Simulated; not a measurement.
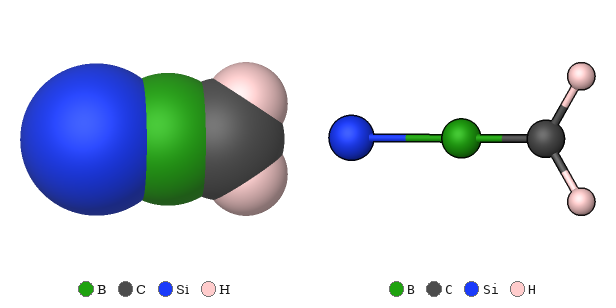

The picture comes from a calculation with the program.

Two views of one molecule.

Charge −1, singlet.

Q: What is the molecular formula?

A: CH₂BSi⁻, 5 atoms: 1 carbon, 2 hydrogen, 1 boron and 1 silicon.

Q: Count the bonded pairs by element.

A: 2 C–H, 1 C–B, 1 B–Si. Sticks follow a distance rule.

Run time: the PBE0-D4/def2-TZVPD run behind this (5 atoms in its input) took 9.5 s on 2 threads of Arm Neoverse V2. The host was shared with other jobs. The program was a development build.
